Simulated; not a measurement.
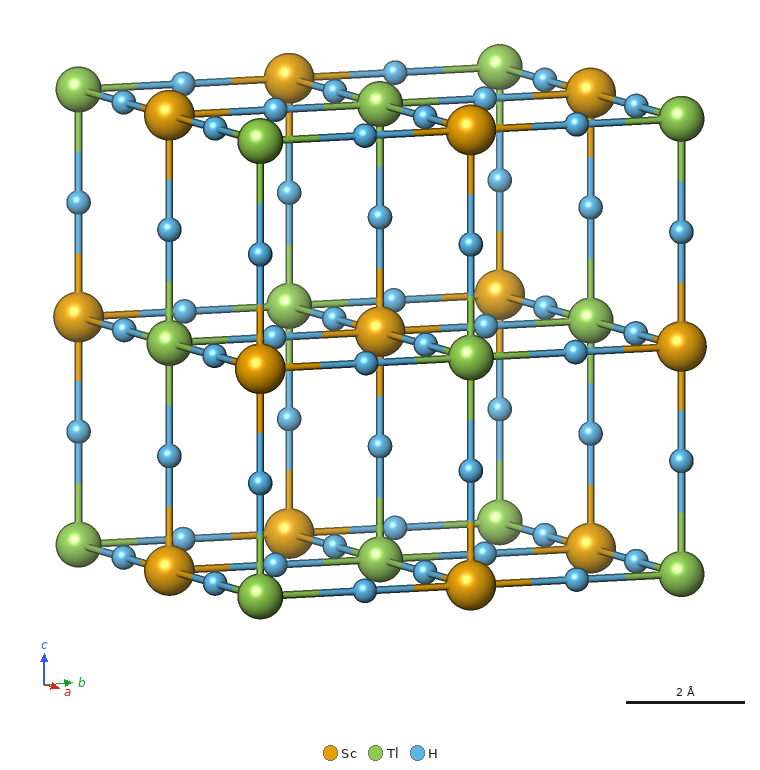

Figure 1. The structure as given in the input (ball-and-stick view of the cell 4 times as large as that of the calculation, set on its symmetry axes, seen slightly off an axis). An atom can appear more than once, as a periodic image. Near neighbours in the periodic cell (some may lie outside the picture): Sc has 6 H at 1.96 Å; Tl has 6 H at 1.94 Å; H has 1 Sc at 1.96 Å and 1 Tl at 1.94 Å.

**Geometry relaxation of ScTlH6**

System: ScTlH6 (Fm-3m, 8 atoms in the cell).
Method: DFT, r2SCAN+rVV10, plane waves, PAW, no spin polarisation.

The structure was built on a prototype by a generator; it need not be a known phase. The geometry comes from this level: PBEsol.

**The input**
```yaml
crystal:
  lattice:
    - [0.0, 3.9058088647, 3.9058088647]
    - [3.9058088647, 0.0, 3.9058088647]
    - [3.9058088647, 3.9058088647, 0.0]
  atoms:
    - { symbol: Sc, position: [0.5, 0.5, 0.5] }
    - { symbol: Tl, position: [0.0, 0.0, 0.0] }
    - { symbol: H, position: [0.7514720009, 0.2485279991, 0.2485279991] }
    - { symbol: H, position: [0.2485279991, 0.7514720009, 0.7514720009] }
    - { symbol: H, position: [0.2485279991, 0.7514720009, 0.2485279991] }
    - { symbol: H, position: [0.7514720009, 0.2485279991, 0.7514720009] }
    - { symbol: H, position: [0.2485279991, 0.2485279991, 0.7514720009] }
    - { symbol: H, position: [0.7514720009, 0.7514720009, 0.2485279991] }
kpoints:
  mp_grid: { grid: [6, 6, 6] }
hamiltonian:
  xc: r2scan
  dispersion: rvv10
scf:
  occupations: { method: fermi_dirac, width: 0.03 }
relax:
  f_tol: 0.01
  cell: {}
  max_steps: 120
```

Run on 4 threads of Arm Neoverse V1, 112 GiB of memory available, shared host.

Run as:
```bash
dft run input.yaml --threads 4 --pin off --max-ram 4608MiB --backend cpu --events-out ev --progress --plain --runs-dir out
```

**What the program printed**
```
Engine: dft, aarch64-unknown-linux-gnu
Pseudopotentials: kind: paw
Pseudopotential: Sc, paw, valence charge 11, recommended cutoff 500 eV (meta_gga), Sc.paw
Pseudopotential: Tl, paw, valence charge 13, recommended cutoff 500 eV (meta_gga), Tl.paw
Pseudopotential: H, paw, valence charge 1, recommended cutoff 500 eV (meta_gga), H.paw
Functional definition: r2SCAN+rVV10
  parameter k0 = 0.174
  parameter k1 = 0.065
  parameter a1 = 4.9479
  exchange = r2scan_x(k0 = k0, k1 = k1, a1 = a1)
  correlation = r2scan_c + rvv10(11.95, 0.0093)
Crystal: 8 atoms, lattice volume = 119.169 Å³
Basis set: ecut = 500 eV, 2975 PW (Γ), exchange–correlation on 192×192×192 points (64 copies of the dense FFT grid, shifted against one another)
Bands: 23, of which v1, the nominal top of the filled ones, is band 15 counted from 1 (14 counted from 0)
Symmetry: 48 space group operations
Space group: Fm-3m (ITA 225), of the structure as read, at distance tolerance 4.9e-5 Å
k-points: 16 of 216
Non-local potential: Sc, projectors of the file, l = 0: 3, l = 1: 2, l = 2: 3, l = 3: 1
Non-local potential: Tl, projectors of the file, l = 0: 2, l = 1: 2, l = 2: 2, l = 3: 1
Non-local potential: H, projectors of the file, l = 0: 2, l = 1: 1
PAW form: soft (Blöchl's): semilocal exchange-correlation on the pseudo side does not see the compensation charge
rVV10 density: all electrons in the spheres
PAW frozen core: Sc, regenerated for the run's functional (the file was generated under x = pbe(κ = 0.804, μ = 0.2195149727645171), c = pbe(β = 0.06672455060314922))
PAW frozen core: Tl, regenerated for the run's functional (the file was generated under x = pbe(κ = 0.804, μ = 0.2195149727645171), c = pbe(β = 0.06672455060314922))
PAW one-centre angular grid: Sc, 590 points (default); XC on 160 Gauss nodes
PAW one-centre angular grid: Tl, 590 points (default); XC on 160 Gauss nodes
PAW one-centre angular grid: H, 302 points (default); XC on 160 Gauss nodes
Initial density: superposition of atomic densities (neutral atoms: chi_scale 0, normalization atom), corrected by the library's trained network
Initial wavefunctions: pseudopotential atomic-orbital guess
Functional: x = r2scan, c = r2scan + rvv10(b = 11.95, C = 0.0093); τ floored in thin density (d = 2e-4 eV/Å³)
SCF iter   1: F=—  HF=-13688.569911 eV  |F-HF|=—  |Δ(HF+E_count)|=         —  Δρ=1.00e-2  dr2=1.32e-1  dr2_τ=5.20e-2  ethr=1.77e-3  ⟨swp⟩=6.0  Hψ=1824  notcnv=0  defer=1
preconditioner: auto → none  [insulator: Δε(μ)=1.148 eV  Ē_g=11.266 eV  σ=0.030 eV  W_gap=1.00  n_scr=14 (ndim 8)  ℏωp=16.0 eV  f_vac=0.138  D(μ)=0.00/eV (n_scr^D=0)  ε∞_Penn≈3.0]
SCF iter   2: F=—  HF=-13688.508151 eV  |F-HF|=—  |Δ(HF+E_count)|=   6.18e-2  Δρ=4.12e-3  dr2=4.05e-2  dr2_τ=4.36e-3  ethr=4.41e-4  ⟨swp⟩=2.9  Hψ=835  notcnv=0  defer=52
SCF iter   3: F=—  HF=-13688.499944 eV  |F-HF|=—  |Δ(HF+E_count)|=   8.21e-3  Δρ=2.12e-3  dr2=3.88e-3  dr2_τ=1.45e-4  ethr=1.35e-4  ⟨swp⟩=2.4  Hψ=478  notcnv=0  defer=20
automatic band count: iteration 3 solves 21 bands in place of 23: the levels show a gap, and the empty bands left out lie too high to hold charge; the band table lists the bands solved (type scf.n_extra_bands for more)
SCF iter   4: F=—  HF=-13688.501348 eV  |F-HF|=—  |Δ(HF+E_count)|=   1.40e-3  Δρ=4.88e-4  dr2=1.62e-4  dr2_τ=2.23e-5  ethr=1.29e-5  ⟨swp⟩=2.0  Hψ=471  notcnv=0  defer=20
SCF iter   5: F=—  HF=-13688.501473 eV  |F-HF|=—  |Δ(HF+E_count)|=   1.25e-4  Δρ=1.16e-4  dr2=6.54e-6  dr2_τ=1.07e-6  ethr=5.39e-7  ⟨swp⟩=2.1  Hψ=486  notcnv=0  defer=20
SCF iter   6: F=—  HF=-13688.501520 eV  |F-HF|=—  |Δ(HF+E_count)|=   4.70e-5  Δρ=2.17e-5  dr2=3.04e-7  dr2_τ=5.80e-8  ethr=2.18e-8  ⟨swp⟩=2.0  Hψ=476  notcnv=0  defer=20
SCF iter   7: F=-13688.501520 eV  HF=-13688.501520 eV  |F-HF|=2.90e-9  |Δ(HF+E_count)|=   4.61e-7  Δρ=2.23e-6  dr2=3.62e-9  dr2_τ=3.50e-10  ethr=3.33e-10  ⟨swp⟩=5.1  Hψ=1118  notcnv=0
SCF 1 converged in 7 iterations: F = -13688.501520 eV  dr2 = 3.62e-9
  greatest PAW one-centre occupation: 0.998 electrons in one spin orbital (limit 2), on the Sc atom at site 0 (counted from 0), in its partial waves of l = 0
relax step   1: F+E_penalty+E_count = -13688.50152008 eV  Δ(F+E_penalty+E_count) = +0.000e0 eV  max|allowed force component| = 1.862e-2 eV/Å  Δτ_max = 0.0000 Å  P = -0.196 GPa  Ω = 119.169 Å³  (7 SCF iters, dr2 threshold 1.00e-7 eV, accepted)
Crystal: 8 atoms, lattice volume = 118.313 Å³
rVV10 density: all electrons in the spheres
Initial density: handed on by an earlier stage of this run
Initial wavefunctions: those handed on with the density
iter 1 solved again at ethr=3.05e-6 eV; its pass at ethr=3.10e-3 eV (dr2=9.16e-4 eV) is discarded
SCF iter   1: F=—  HF=-13688.500343 eV  |F-HF|=—  |Δ(HF+E_count)|=         —  Δρ=7.10e-4  dr2=9.62e-4  dr2_τ=8.35e-4  ethr=3.05e-6  ⟨swp⟩=2.0  Hψ=1719  notcnv=0
automatic band count: iteration 1 solves 18 bands in place of 23: the levels show a gap, and the empty bands left out lie too high to hold charge; the band table lists the bands solved (type scf.n_extra_bands for more)
preconditioner: auto → none  [insulator: Δε(μ)=1.227 eV  Ē_g=9.208 eV  σ=0.030 eV  W_gap=1.00  n_scr=14 (ndim 8)  ℏωp=16.0 eV  f_vac=0.140  D(μ)=0.00/eV (n_scr^D=0)  ε∞_Penn≈4.0]
SCF iter   2: F=—  HF=-13688.501846 eV  |F-HF|=—  |Δ(HF+E_count)|=   1.50e-3  Δρ=4.53e-4  dr2=2.73e-4  dr2_τ=1.56e-5  ethr=3.05e-6  ⟨swp⟩=2.1  Hψ=483  notcnv=0
SCF iter   3: F=—  HF=-13688.501797 eV  |F-HF|=—  |Δ(HF+E_count)|=   4.89e-5  Δρ=1.83e-4  dr2=5.08e-5  dr2_τ=2.77e-6  ethr=9.10e-7  ⟨swp⟩=2.9  Hψ=533  notcnv=0
SCF iter   4: F=—  HF=-13688.501840 eV  |F-HF|=—  |Δ(HF+E_count)|=   4.33e-5  Δρ=6.27e-5  dr2=5.72e-6  dr2_τ=1.55e-7  ethr=1.69e-7  ⟨swp⟩=2.0  Hψ=358  notcnv=0
SCF iter   5: F=—  HF=-13688.501840 eV  |F-HF|=—  |Δ(HF+E_count)|=   2.67e-7  Δρ=1.91e-5  dr2=4.14e-7  dr2_τ=9.43e-9  ethr=1.91e-8  ⟨swp⟩=2.0  Hψ=370  notcnv=0
SCF iter   6: F=-13688.501840 eV  HF=-13688.501840 eV  |F-HF|=6.23e-8  |Δ(HF+E_count)|=   1.32e-7  Δρ=6.43e-6  dr2=8.26e-8  dr2_τ=3.11e-9  ethr=3.21e-10  ⟨swp⟩=4.1  Hψ=1006  notcnv=0
SCF 2 converged in 6 iterations: F = -13688.501840 eV  dr2 = 8.26e-8
relax step   2: F+E_penalty+E_count = -13688.50184008 eV  Δ(F+E_penalty+E_count) = -3.200e-4 eV  max|allowed force component| = 2.413e-2 eV/Å  Δτ_max = 0.0039 Å  P = +0.115 GPa  Ω = 118.313 Å³  energy of the carried Pulay correction = +1.600e-4 eV  (6 SCF iters, dr2 threshold 9.64e-8 eV, accepted)
Crystal: 8 atoms, lattice volume = 118.578 Å³
rVV10 density: all electrons in the spheres
iter 1 solved again at ethr=8.04e-7 eV; its pass at ethr=3.10e-3 eV (dr2=2.41e-4 eV) is discarded
SCF iter   1: F=—  HF=-13688.501913 eV  |F-HF|=—  |Δ(HF+E_count)|=         —  Δρ=3.51e-4  dr2=2.44e-4  dr2_τ=9.02e-5  ethr=8.04e-7  ⟨swp⟩=1.1  Hψ=1517  notcnv=0
automatic band count: iteration 1 solves 18 bands in place of 23: the levels show a gap, and the empty bands left out lie too high to hold charge; the band table lists the bands solved (type scf.n_extra_bands for more)
preconditioner: auto → none  [insulator: Δε(μ)=1.229 eV  Ē_g=9.232 eV  σ=0.030 eV  W_gap=1.00  n_scr=14 (ndim 8)  ℏωp=16.0 eV  f_vac=0.142  D(μ)=0.00/eV (n_scr^D=0)  ε∞_Penn≈4.0]
SCF iter   2: F=—  HF=-13688.502019 eV  |F-HF|=—  |Δ(HF+E_count)|=   1.06e-4  Δρ=2.14e-4  dr2=6.99e-5  dr2_τ=4.41e-6  ethr=8.04e-7  ⟨swp⟩=2.2  Hψ=374  notcnv=0
SCF iter   3: F=—  HF=-13688.502005 eV  |F-HF|=—  |Δ(HF+E_count)|=   1.43e-5  Δρ=9.19e-5  dr2=8.69e-6  dr2_τ=4.06e-7  ethr=2.33e-7  ⟨swp⟩=2.2  Hψ=430  notcnv=0
SCF iter   4: F=—  HF=-13688.502047 eV  |F-HF|=—  |Δ(HF+E_count)|=   4.28e-5  Δρ=1.84e-5  dr2=2.05e-7  dr2_τ=1.59e-8  ethr=2.90e-8  ⟨swp⟩=2.0  Hψ=373  notcnv=0
SCF iter   5: F=-13688.502048 eV  HF=-13688.502048 eV  |F-HF|=6.93e-9  |Δ(HF+E_count)|=   8.82e-8  Δρ=6.49e-6  dr2=2.73e-8  dr2_τ=1.22e-9  ethr=1.21e-10  ⟨swp⟩=4.2  Hψ=990  notcnv=0
SCF 3 converged in 5 iterations: F = -13688.502048 eV  dr2 = 2.73e-8
relax step   3: F+E_penalty+E_count = -13688.50204754 eV  Δ(F+E_penalty+E_count) = -2.075e-4 eV  max|allowed force component| = 5.549e-3 eV/Å  Δτ_max = 0.0026 Å  P = +0.023 GPa  Ω = 118.578 Å³  energy of the carried Pulay correction = +1.103e-4 eV  (5 SCF iters, dr2 threshold 3.64e-8 eV, accepted)
Basis set: ecut = 500 eV, 2975 PW (Γ), exchange–correlation on 180×180×180 points (64 copies of the dense FFT grid, shifted against one another)
rVV10 density: all electrons in the spheres
Initial wavefunctions: pseudopotential atomic-orbital guess (no wavefunctions were taken with the density)
iter 1 solved again at ethr=5.62e-8 eV; its pass at ethr=3.10e-3 eV (dr2=1.69e-5 eV) is discarded
SCF iter   1: F=—  HF=-13688.501919 eV  |F-HF|=—  |Δ(HF+E_count)|=         —  Δρ=8.93e-6  dr2=2.91e-8  dr2_τ=3.05e-8  ethr=5.62e-8  ⟨swp⟩=3.9  Hψ=2703  notcnv=0
preconditioner: auto → none  [insulator: Δε(μ)=1.228 eV  Ē_g=11.011 eV  σ=0.030 eV  W_gap=1.00  n_scr=14 (ndim 8)  ℏωp=16.0 eV  f_vac=0.143  D(μ)=0.00/eV (n_scr^D=0)  ε∞_Penn≈3.1]
SCF iter   2: F=—  HF=-13688.501954 eV  |F-HF|=—  |Δ(HF+E_count)|=   3.47e-5  Δρ=4.49e-6  dr2=7.66e-9  dr2_τ=3.89e-9  ethr=9.71e-11  ⟨swp⟩=2.4  Hψ=609  notcnv=0
SCF iter   3: F=—  HF=-13688.501954 eV  |F-HF|=—  |Δ(HF+E_count)|=   3.01e-8  Δρ=2.15e-6  dr2=3.46e-9  dr2_τ=8.83e-10  ethr=2.55e-11  ⟨swp⟩=2.0  Hψ=583  notcnv=0
SCF iter   4: F=-13688.501954 eV  HF=-13688.501954 eV  |F-HF|=1.82e-12  |Δ(HF+E_count)|=   5.36e-9  Δρ=1.82e-7  dr2=3.02e-11  dr2_τ=4.06e-12  ethr=1.00e-12  ⟨swp⟩=3.9  Hψ=1438  notcnv=0
SCF 4 converged in 4 iterations: F = -13688.501954 eV  dr2 = 3.02e-11
relax step   4: F+E_penalty+E_count = -13688.50195381 eV  Δ(F+E_penalty+E_count) = +9.373e-5 eV  max|allowed force component| = 5.533e-3 eV/Å  Δτ_max = 0.0000 Å  P = +0.022 GPa  Ω = 118.578 Å³  stress off target by 2.19e-2 GPa  SCF on the basis re-selected at this cell (its energy is not comparable with the rows above)  (4 SCF iters)
```

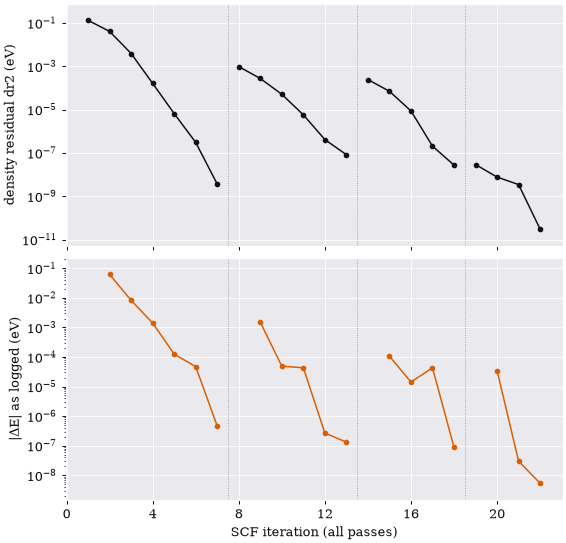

Figure 2. Convergence of the self-consistent field: density residual dr2 and size of the energy change against the SCF iteration. The dotted lines part the SCF passes of the relaxation: geometry steps, rejected trials and re-solves on a re-selected basis. The passes take 7, 6, 5 and 4 iterations.

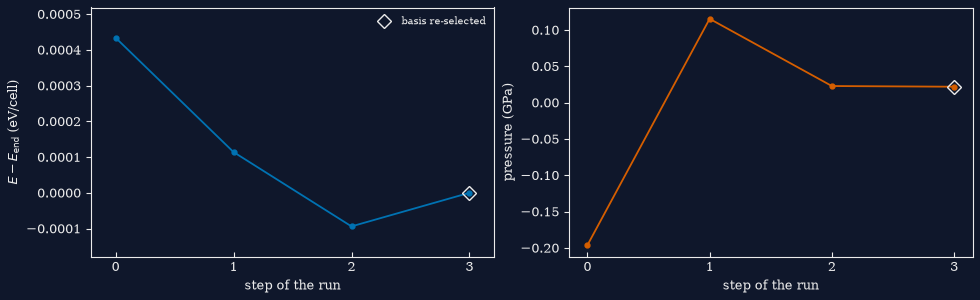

Figure 3. Progress of the relaxation, step by step (the first geometry is step 0 here and step 1 in the log). After 2 geometry steps the energy has fallen by 0.5 meV per cell of the calculation. Largest force component: 0.019 eV/Å at the start, 0.0055 eV/Å at the end. Pressure: −0.20 GPa at the start and 0.02 GPa at the end. No atom moves by more than 0.005 Å relative to the cell. Cell: a = b = c 7.812 → 7.799 Å (−0.2 %). Volume −0.5 %. Among the contacts that change: Sc1–H3 1.964 → 1.960 Å. The space group stays Fm-3m (No. 225). A last SCF at the same geometry on a re-selected plane-wave basis shifts the energy by +0.1 meV per cell of the calculation. (Atoms are counted from 1 in the order of the input.)

```
basis re-selected at this cell: Δ(F+E_penalty+E_count) = +9.373e-5 eV, ΔP = -0.001 GPa vs the last step (what re-selecting the basis moved, of the pressure what is left beyond the Pulay correction that the steps carried, after the strain that the cell walked since its last selection, with what the two solves' SCF thresholds leave and, on support functions, any second-order correction that the steps lacked; it is no measure of the basis error at this ecutwfc). The dense FFT grid was sized anew with the basis: this SCF ran on 45×45×45 points, the steps before it on 48×48×48, so part of this shift can come from that change (see relax.cell in the input reference). This SCF's stress stands 2.19e-2 GPa from its target on what of the cell is left free (relax.cell.stress_tol is 5.00e-2 GPa) and its largest allowed force component is 5.53e-3 eV/Å (relax.f_tol is 1.00e-2 eV/Å): within both
SCF converged after 4 iterations
Free energy (F): -13688.501954 eV
Harris-Foulkes:  -13688.501954 eV  (|F-HF|=1.82e-12)
Internal energy: -13688.501954 eV  (E = F + TS)
E sigma→0 (E₀):  -13688.501954 eV
Fermi energy:    2.301007 eV
--- Per-component energies (eV) ---
  E_band       = -370.859187
  E_kinetic    = 680.605954
  E_local      = -2622.730505  (includes V_loc(G=0)·N_el)
  E_nonlocal   = 405.919806
  E_hartree    = 963.021328
  E_xc         = -363.771020
  E_vxc        = -366.880606  (∫ρ·V_xc dr)
  E_paw        = -11167.653701  (= ΣΔE_a)
  E_vpaw       = -418.298289  (= ΣTr[D̂ρ^β])
  E_aug_tail   = -0.001547  (compensation charges beyond the density's cutoff)
  E_vtau       = 24.483277  (kinetic-family band-sum trace: ∫τ·v_τ [+ j·A + Jᵃ·Aᵃ] dr)
  E_ewald      = -1584.693539
  E_core_change = 0.801269  (= ΣΔE_core)
  E_smearing   = -0.000000  (= −TS)
  E_closure    = 0.000000  (closes the sum)
  Σ components = -13688.501954   (vs F -13688.501954, Δ=0.00e0)
--- Forces (eV/Å), atoms counted from 1 ---
  atom   1  Sc     0.00000000    -0.00000000     0.00000000
  atom   2  Tl    -0.00000000     0.00000000     0.00000000
  atom   3  H      0.00553321    -0.00000000    -0.00000000
  atom   4  H     -0.00553321     0.00000000     0.00000000
  atom   5  H      0.00000000     0.00553321     0.00000000
  atom   6  H     -0.00000000    -0.00553321    -0.00000000
  atom   7  H     -0.00000000     0.00000000     0.00553321
  atom   8  H     -0.00000000    -0.00000000    -0.00553321
  max |Σ_I F_I| component: 2.60e-18 eV/Å
--- Stress (GPa, compression-positive) ---
        0.021854      -0.000000      -0.000000
       -0.000000       0.021854       0.000000
       -0.000000       0.000000       0.021854
  P = ⅓ Tr σ = 0.0219 GPa (0.219 kbar)
--- Relaxed structure (3 steps of the walk, 3 accepted, 1 SCFs on fresh bases) ---
  F+E_penalty+E_count = -13688.50195381 eV   max|allowed force component| = 5.533e-3 eV/Å   (the final SCF, on the basis selected at the relaxed cell)
  cell:  # Å, volume = 118.5781 Å³
    - [-1.7833802115134566e-34, 3.899343355169016, 3.899343355169016]
    - [3.899343355169016, 2.8024546180925743e-34, 3.899343355169016]
    - [3.899343355169016, 3.899343355169016, 0.0]
  atoms:
    - { symbol: Sc, position: [0.5, 0.5, 0.5] }
    - { symbol: Tl, position: [-7.633645366730319e-20, -2.0819032818355478e-20, 3.4698388030592374e-20] }
    - { symbol: H, position: [0.7513038868220077, 0.2486961131779924, 0.24869611317799234] }
    - { symbol: H, position: [0.24869611317799234, 0.7513038868220077, 0.7513038868220077] }
    - { symbol: H, position: [0.2486961131779924, 0.7513038868220077, 0.24869611317799234] }
    - { symbol: H, position: [0.7513038868220077, 0.24869611317799234, 0.7513038868220077] }
    - { symbol: H, position: [0.2486961131779924, 0.2486961131779924, 0.7513038868220077] }
    - { symbol: H, position: [0.7513038868220077, 0.7513038868220077, 0.24869611317799234] }
```

**Trajectory as extended XYZ (Å, eV, eV/Å), 4 frames, from step=1 to step=4**
```
8
Lattice="0.0000 3.9058 3.9058 3.9058 0.0000 3.9058 3.9058 3.9058 0.0000" Properties=species:S:1:pos:R:3:forces:R:3 step=1 energy=-13688.50152 pressure_GPa=-0.20
Sc    3.9058    3.9058    3.9058    0.0000   0.0000   0.0000
Tl    0.0000    0.0000    0.0000    0.0000   0.0000   0.0000
H     1.9414    3.9058    3.9058    0.0186   0.0000   0.0000
H     5.8702    3.9058    3.9058   -0.0186   0.0000   0.0000
H     3.9058    1.9414    3.9058    0.0000   0.0186   0.0000
H     3.9058    5.8702    3.9058    0.0000  -0.0186   0.0000
H     3.9058    3.9058    1.9414    0.0000   0.0000   0.0186
H     3.9058    3.9058    5.8702    0.0000   0.0000  -0.0186
8
Lattice="0.0000 3.8964 3.8964 3.8964 0.0000 3.8964 3.8964 3.8964 0.0000" Properties=species:S:1:pos:R:3:forces:R:3 step=2 energy=-13688.50184 pressure_GPa=0.12
Sc    3.8964    3.8964    3.8964    0.0000   0.0000   0.0000
Tl    0.0000    0.0000    0.0000    0.0000   0.0000   0.0000
H     1.9406    3.8964    3.8964   -0.0241   0.0000   0.0000
H     5.8522    3.8964    3.8964    0.0241   0.0000   0.0000
H     3.8964    1.9406    3.8964    0.0000  -0.0241   0.0000
H     3.8964    5.8522    3.8964    0.0000   0.0241   0.0000
H     3.8964    3.8964    1.9406    0.0000   0.0000  -0.0241
H     3.8964    3.8964    5.8522    0.0000   0.0000   0.0241
8
Lattice="0.0000 3.8993 3.8993 3.8993 0.0000 3.8993 3.8993 3.8993 0.0000" Properties=species:S:1:pos:R:3:forces:R:3 step=3 energy=-13688.50205 pressure_GPa=0.02
Sc    3.8993    3.8993    3.8993    0.0000   0.0000   0.0000
Tl    0.0000    0.0000    0.0000    0.0000   0.0000   0.0000
H     1.9395    3.8993    3.8993    0.0055   0.0000   0.0000
H     5.8592    3.8993    3.8993   -0.0055   0.0000   0.0000
H     3.8993    1.9395    3.8993    0.0000   0.0055   0.0000
H     3.8993    5.8592    3.8993    0.0000  -0.0055   0.0000
H     3.8993    3.8993    1.9395    0.0000   0.0000   0.0055
H     3.8993    3.8993    5.8592    0.0000   0.0000  -0.0055
8
Lattice="0.0000 3.8993 3.8993 3.8993 0.0000 3.8993 3.8993 3.8993 0.0000" Properties=species:S:1:pos:R:3:forces:R:3 step=4 energy=-13688.50195 pressure_GPa=0.02
Sc    3.8993    3.8993    3.8993    0.0000   0.0000   0.0000
Tl    0.0000    0.0000    0.0000    0.0000   0.0000   0.0000
H     1.9395    3.8993    3.8993    0.0055   0.0000   0.0000
H     5.8592    3.8993    3.8993   -0.0055   0.0000   0.0000
H     3.8993    1.9395    3.8993    0.0000   0.0055   0.0000
H     3.8993    5.8592    3.8993    0.0000  -0.0055   0.0000
H     3.8993    3.8993    1.9395    0.0000   0.0000   0.0055
H     3.8993    3.8993    5.8592    0.0000   0.0000  -0.0055
```

**Results in brief**

```json
{"quantity": "outcome", "value": "converged"}
{"quantity": "space group (tolerance 0.01 Å)", "value": "Fm-3m (225)"}
{"quantity": "electrons treated", "value": "30"}
{"quantity": "free energy", "value": "−13688.5020 eV"}
{"quantity": "Fermi energy", "value": "2.301 eV"}
{"quantity": "pressure", "value": "0.02 GPa"}
{"quantity": "final volume", "value": "118.58 Å³"}
{"quantity": "largest force (length of the vector) at the end", "value": "0.006 eV/Å"}
{"quantity": "final cell", "value": "a = 5.515 Å, b = 5.515 Å, c = 5.515 Å, α = 60.00°, β = 60.00°, γ = 60.00°"}
{"quantity": "wall time", "value": "15 s (CPU time 53 s)"}
{"quantity": "peak memory", "value": "0.94 GiB"}
```

**Notes**

Spin–orbit coupling is left out, which matters for Tl.
